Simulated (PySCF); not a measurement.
C3H10PSi2 (doublet)

```xyz
16

C    -2.1521   -1.3388    0.8865
C    -1.8829   -0.2405    0.2674
C    -1.1666   -0.1097   -1.0613
Si    0.5921    0.5978   -0.7567
Si    1.9177   -0.9876    0.3246
P     0.2066    2.5133    0.3656
H    -2.0271   -2.3884    0.7586
H    -2.1513    0.7233    0.6939
H    -1.7438    0.5607   -1.6993
H    -1.1095   -1.0798   -1.5533
H     1.1007    1.0467   -2.0697
H     3.2972   -0.5225    0.4980
H     1.4068   -1.3043    1.6612
H     1.9774   -2.2409   -0.4309
H     0.1848    1.9302    1.6198
H     1.5424    2.8492    0.4842
```

Geometry: GFN2-xTB.

Computed with UKS B3LYP, pcH-1 on C H P Si, non-relativistic, mean-field spin-orbit, GIAO in PySCF.

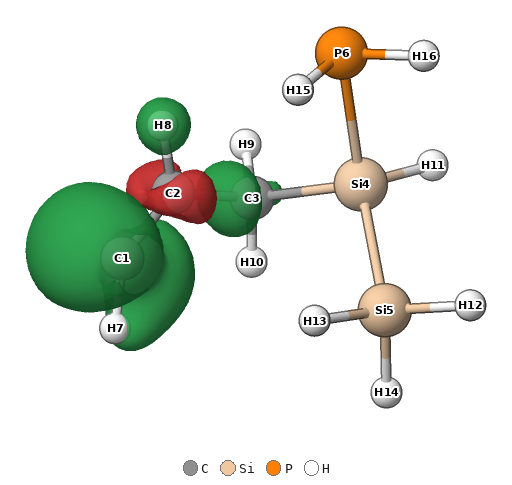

Figure 1. Isosurfaces of the spin density (α minus β) at +0.03 (green) and −0.03 e/Å³ (red), seen at a tilt.

Which atoms carry the spin?

Answer. The unpaired spin (1 electron) lies mostly on C1 (about 0.8), in electrons by Hirshfeld's partition.

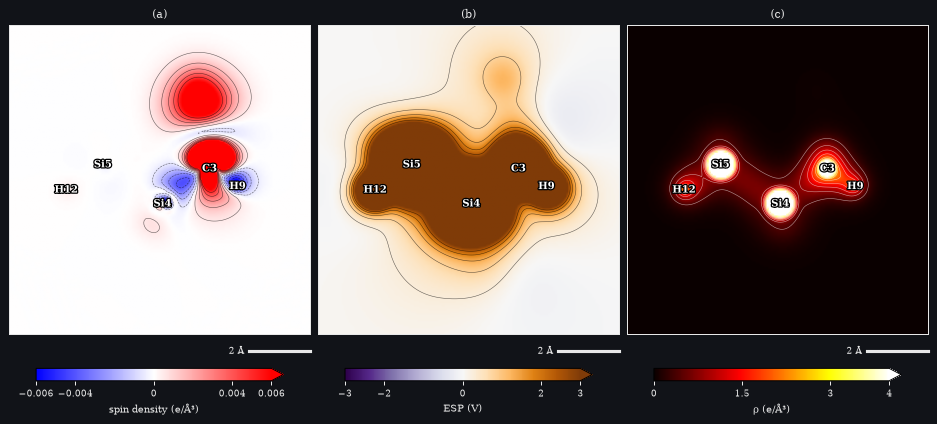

Figure 2. (a) spin density; (b) molecular electrostatic potential; (c) total electron density on the plane of atoms C3, Si4 and Si5.

What does the map show?

Answer.
- The section cuts through C, Si and H sites.
- C–Si (1.92 Å): ρ at the midpoint is about 0.89 e/Å³.
- Si–Si (2.33 Å): the density is about 0.66 e/Å³ at the midpoint.
- C–H (1.09 Å): the density is about 2 e/Å³ at the midpoint.
- Si–H (1.47 Å): the density is about 0.8 e/Å³ at the midpoint.
- The potential has no marked negative region in this plane.

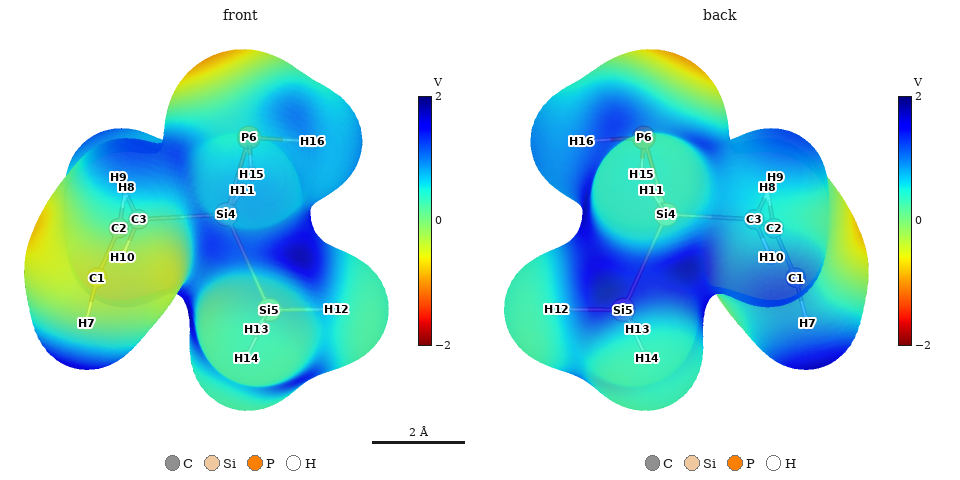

Figure 3. The molecular electrostatic potential painted on the density surface at 0.004 e/bohr³, seen from the front and from behind; red is negative and blue positive.

Describe the electrostatic potential map.

Answer. The most negative region (about −0.9 V) lies over P6, the most positive (about +1.8 V) over Si4 and Si5.

Cost: the PySCF run behind this (16 atoms in its input) needed 84 s of wall time on one thread of Arm Neoverse V1, with a peak memory of 0.97 GiB. The host was shared with other jobs.
